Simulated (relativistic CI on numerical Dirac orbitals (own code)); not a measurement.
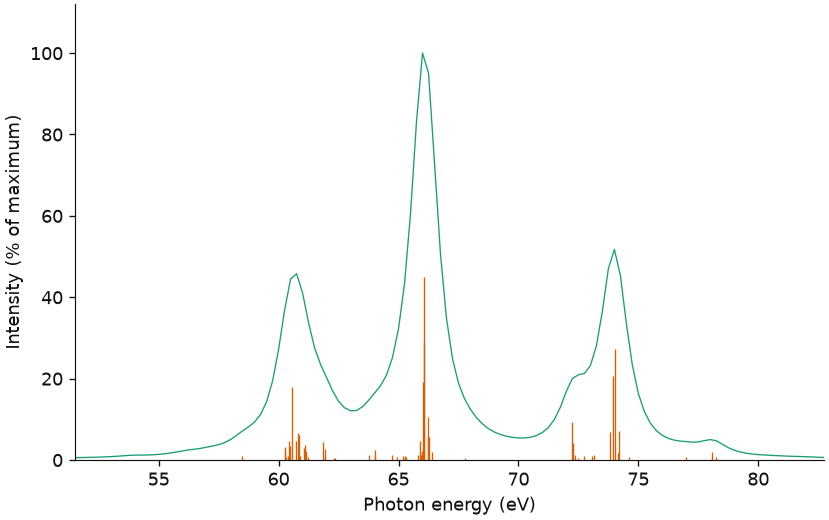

M₂,₃ X-ray absorption of Fe²⁺, [Ar] 3d⁶, in a field of D3d symmetry with 10Dq = 25,450, Dσ = 460, Dτ = 270 cm⁻¹. Sticks are the strongest transitions, on a scale of their own. Multiplet model: relativistic Dirac–Coulomb–Breit theory, one configuration a step, Slater integrals scaled by 1, 80 K, Voigt broadening (Lorentzian 1.2 eV, Gaussian 0.3 eV full widths), computed with a radial Dirac CI code.

Give the peaks, the centroid and the ground-state spin.

The main maxima lie at 60.7 eV (46), 66.1 eV (100) and 74.0 eV (52), heights in % of the largest; the centroid is at 66.9 eV. The ground state has S = 0.01.

Caveat: free-ion energies, so absolute edge positions are off by a few eV from solids; core and valence shell share one n, so the strongest features autoionise and are far broader and can lie several eV off in experiment.
